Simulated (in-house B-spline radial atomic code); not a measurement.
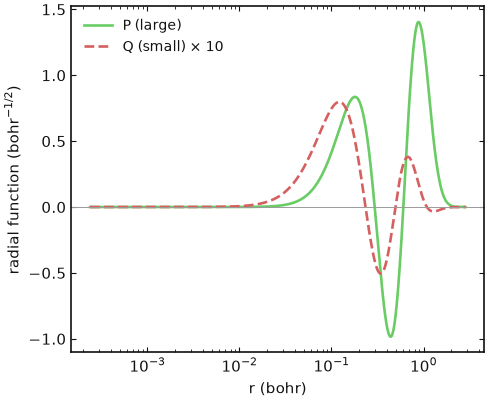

System: the polonium ion Po⁵⁶⁺, configuration [Ar] 3d9 6f1 (open shells shared over both j by 2j + 1). Theory: Dirac-Hartree-Fock, average of configuration, Fermi nucleus, basis-set limit (computed with an in-house B-spline radial code).

The plot shows the large and small radial components of the 6f5/2 spinor.

Read the plot.

The spinor has κ = 3: the large component has l = 3 and 2 radial nodes (r = 0.295 and 0.603 bohr), the small one has l = 2. The small component carries 0.13 % of the norm; ⟨r⟩ = 0.811 bohr and the eigenvalue is −1267 eV.

The calculation behind this took 0.67 s of wall time on one thread (processor not recorded).
